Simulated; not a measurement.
# Run report: W, single-point calculation

- system: W (2 atoms in the cell)
- method: DFT, PBEsol, all-electron PAW with datasets made for the crystal, scalar-relativistic

The structure was built on a prototype by a generator; it need not be a known phase. It belongs to a series of runs on one base structure; here: shortest bond scaled by 0.58, crystal datasets.

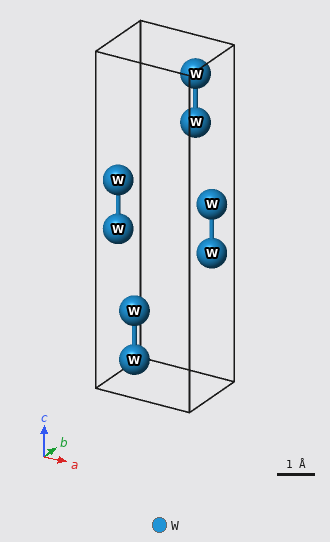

*The structure as given in the input (ball-and-stick view of the cell 3 times as large as that of the calculation, set on its symmetry axes, seen slightly off an axis). An atom can appear more than once, as a periodic image.*

### Input
```yaml
crystal:
  lattice:
    - [0.0, 2.7225927735, 2.7225927735]
    - [2.7225927735, 0.0, 2.7225927735]
    - [2.7225927735, 2.7225927735, 0.0]
  atoms:
    - { symbol: W, position: [-0.2825, -0.0725, -0.0725] }
    - { symbol: W, position: [0.2825, 0.0725, 0.0725] }
kpoints:
  mp_grid: { grid: [10, 10, 10] }
scf:
  occupations: { method: fermi_dirac, width: 0.05 }
hamiltonian:
  xc: pbesol
  pseudopotentials: { kind: all_electron, datasets: crystal }
output:
  forces: true
  stress: true
  eigenvalues: true
  efg: { contact_densities: true }
```

Hardware: 1 thread of Intel Xeon (Sapphire Rapids), 32 GiB of memory available, shared host.

Command:
```bash
dft run input.yaml --threads 1 --pin off --max-ram 2048MiB --backend cpu --events-out ev --progress --plain --runs-dir out
```

### What the program printed
```
hamiltonian.pseudopotentials.datasets: crystal makes datasets for this crystal and solves the spheres of its atoms anew in each pass: cutoff 1700.0 eV, the density's 6800.0 eV; recipe 6a2de72da696.33, for an error of 0.50 meV an atom under PBE, 1.0 meV for the cell; an energy difference from a run of another recipe may be off by several times the error for the cell, under r2SCAN by more, where some 0.1 meV an atom stays at smaller errors; W in spheres of 0.683 Å, 28 of its electrons in bands, 18 on its site; only band paths and densities of states list, in semicore columns, the levels of the semicore shells that are solved separately: 4s of W, 4p of W, 4d of W
band count auto-derived: 35 (N_el = 56.0; filled up to band 28; 34 by the electrons, moments and atoms)
W: output.efg is read without spin–orbit coupling, which moves field gradients at and beside such atoms by some per cent and up to a factor of two; PAW files take it under magnetization.noncollinear and magnetization.spin_orbit
Engine: dft, x86_64-unknown-linux-gnu
Pseudopotentials: kind: all_electron
Pseudopotential: W, paw, valence charge 46, recommended cutoff 1700 eV (normal), crystal/all_electron/pbesol/scalar/gaussian/W, Koelling and Harmon's equation, gaussian nucleus
Functional definition: PBEsol
  exchange = pbesol_x
  correlation = pbesol_c
Error: memory limit exceeded: the `scf loop` phase needs 5.54 GiB against the run's memory maximum of 2.00 GiB; largest carriers: site augmentations 4.34 GiB, wavefunctions 0.39 GiB, ion tables 0.34 GiB, unmodelled-tail allowance 0.28 GiB, plane-wave basis 0.05 GiB; this run sums exchange and correlation above basis.xc_grid: 1 (its plan line states the level, which a resume's fixed deck keeps): xc box scratch, where this phase holds it, is freed by typing basis.xc_grid: 1 where that is served, the dense box, on which forces and the stress change with where the atoms sit on the grid; above 1 it holds sets of fields, each of the dense FFT grid's size, one where xc_sum_sets_ram_shed is told, and more where that grid is small for the threads, which a lower --threads can ease, or where more sets divide its points along the first axis more evenly among the threads; basis.xc_grid: 2 can take less where it holds more than four sets; beside a kernel that the sum folds it holds no such fields, which stand under nonlocal-correlation fold; on files that bring a core charge a lower level frees more under converged xc re-evaluation or converged xc re-evaluation excess, where this phase holds it, and far more under ion tables or, behind the SCF, source scf tables, which hold that charge on the exchange–correlation grid, the cube of the level in points for each point of the dense grid (where the key is left out runs that use forces, runs that use the stress, dielectric runs by a finite field, finite-displacement phonons, runs of phonons.displacement_patterns under a GGA or a meta-GGA, phonons by method: dfpt, dielectric runs by the response, runs on support functions, runs on PAW files under a meta-GGA or a hybrid on one, runs at kind: all_electron or under a hybrid on a GGA, runs under a text's formulas of a gradient, and runs on PAW files that evaluate rPW86 or Becke's exchange or LYP's correlation can take a finer level, which can go by the root key accuracy; a number is taken as typed; a frozen pass over a finer state takes that state's level too); a lower level also moves a phonon response's frequencies, a U that a linear-response series measures and a field's Born charges, by the response (dielectric, § Limitations, in the input reference) or by a finite field; with basis.ecutrho_ratio left out a phonons.method: dfpt run under a GGA can take a denser grid at level 1, and more memory; under checkpoint.post_process_only, output.atomic_orbital_hamiltonian's pass stands at its saved state's level: that level is lowered only in the run that saves the state, and a lower --threads takes less chiefly on a dense grid that is small for the threads; these 35 bands are the automatic count; the count by the electrons, moments and atoms is 34; an scf.n_extra_bands on which a cell solves 34 bands in all can need less memory (or more, where it leaves more of the atoms' orbitals to be made) and can leave out the levels over it with their charge, which can shift the free energy and, with no warning, what is differenced from one; wavefunction blocks cannot be spilled: a run that solves its atoms' spheres anew in each pass reads every wavefunction block at once
with nothing else changed it takes a maximum of at least 5.55 GiB, with nothing to spare, and 6.10 GiB leaves up to a tenth: --max-ram 6.10GiB where that set the maximum, else more of the term that did, and with no share typed, where 6.10 GiB is over 0.88 of the host's memory or its container's limit, a share of 0.88 or more that holds the maximum too (--max-ram-frac F), where one does; The budget is ten elevenths of this run's memory maximum, which was set by `override`, `--max-ram`. Only more of that lifts it, as far as the next of its terms, where there is one: `probe`, the memory found free on the host or within its container's limit (plus what this process already holds); `hard-limit-fraction`, `--max-ram-frac`'s share of the host's memory or its container's limit, at most the whole. Or run on fewer --threads (every phase holds memory for each worker), or reduce the deck (k-points, bands, cutoff, basis.xc_grid; a resume cannot: its deck is fixed); --dry-run prints the memory plan (there is none under scf.eigensolver.kind: dense, nor of a phonons: deck that is refused for the q-mesh of its integrals; under relax.cell it leaves out what runs after the relaxation; the manual's page Python interface lists what else it leaves out, under The engine at run.memory_plan())
```

### What the run reported

```json
{"quantity": "outcome", "value": "refused by the program"}
{"quantity": "space group (tolerance 0.01 Å)", "value": "R-3m (166)"}
```

### What went wrong

The program refused the input: “memory limit exceeded: the `scf loop` phase needs 5.54 GiB against the run's memory maximum of 2.00 GiB; largest carriers: site augmentations 4.34 GiB, wavefunctions 0.39 GiB, ion tables 0.34 GiB, unmodelled-tail allowance 0.28 GiB, plane-wave basis 0.05 GiB …”

The run behind this (2 atoms in its input) lasted 1.2 s of wall time on one thread of Intel Xeon Platinum 8488C (Sapphire Rapids). The machine was shared with other jobs. The program was a development build.
